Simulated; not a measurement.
**Run report: C2H3F2Si, single-point calculation**

System: C2H3F2Si, multiplicity 2.
Method: PBE0/def2-SVP, UKS, dispersion D4.

The geometry was optimised with r2SCAN/def2-SVP.

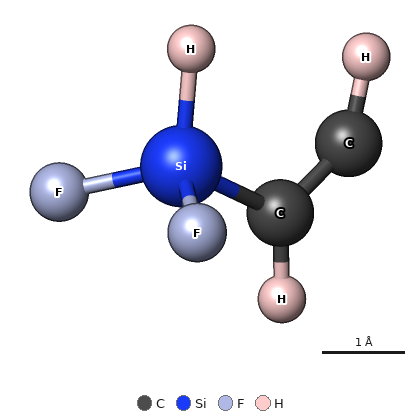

*The structure as given in the input (ball-and-stick view, seen at a tilt).*

Bond lengths as drawn: C–C 1.32 Å, C–H 1.09 to 1.10 Å, C–Si 1.85 Å, F–Si 1.62 Å and H–Si 1.48 Å.

**Input**
```yaml
basis:
  gaussian: {orbitals: def2-SVP}
crystal:
  periodic: [false, false, false]
  atoms:
    - {symbol: C, position_ang: [0.870007, 0.481376, 1.515175]}
    - {symbol: C, position_ang: [0.941387, 0.121776, 0.248466]}
    - {symbol: Si, position_ang: [-0.611584, -0.242185, -0.695608]}
    - {symbol: F, position_ang: [-0.570488, -1.749657, -1.278117]}
    - {symbol: F, position_ang: [-0.719892, 0.724983, -1.986473]}
    - {symbol: H, position_ang: [0.084183, 0.647463, 2.256937]}
    - {symbol: H, position_ang: [1.920619, 0.036466, -0.252363]}
    - {symbol: H, position_ang: [-1.822032, -0.077122, 0.136083]}
magnetization: {spin_polarized: true, initial_magnetization: 1}
hamiltonian: {xc: {name: PBE0}, dispersion: d4}
```

Command:
```bash
dft run input.yaml --threads 1 --pin off --max-ram 3480MiB --events-out events.jsonl --progress --plain --runs-dir runs
```

**What the program printed**
```
Functional definition: PBE0
  name "PBE0"
  parameter a = 0.25
  parameter kappa = 0.804
  parameter beta = 0.06672455060314922
  exchange = (1 - a)*pbe_x(kappa = kappa, mu = beta*pi^2/3) + a*exact_x
  correlation = pbe_c(beta = beta)
870 factors; integrals over basis functions are off by at most 1.3e-3 eV
mean field evaluation 1: about -15410.4794 eV, gradient 3.4e1 eV
mean field evaluation 2: about -15408.7930 eV, gradient 4.2e1 eV
mean field evaluation 4: about -15415.1838 eV, gradient 1.3e0 eV
mean field evaluation 8: about -15415.2939 eV, gradient 3.0e-1 eV
mean field evaluation 16: about -15415.2957 eV, gradient 9.3e-4 eV
mean field -15415.29573430 eV, -566.5016693727 hartree, gradient 7.8e-5 eV, S^2 0.765082; 0 other end points of the search recorded, 0 dependent functions left out
reference -15415.29575702 eV, -566.5016702078 hartree; 24, 23 occupied and 65, 66 virtual orbitals, 870 factors
Total energy: -15415.42624685 eV, -566.5064656206 hartree
```

**Summary**

| quantity | value |
| --- | --- |
| outcome | converged |
| total energy | −566.506466 hartree |
| SCF energy | −566.501670 hartree |
| dispersion energy | −0.004795 hartree |
| basis functions | 89 |
| ⟨S²⟩ | 0.765 |
| SCF solution under orbital rotations | stable |
| hardware | 1 thread of Arm Neoverse V2, 24 GiB of memory available, shared host |
| wall time | 5.1 s |
| peak memory | 0.22 GiB |
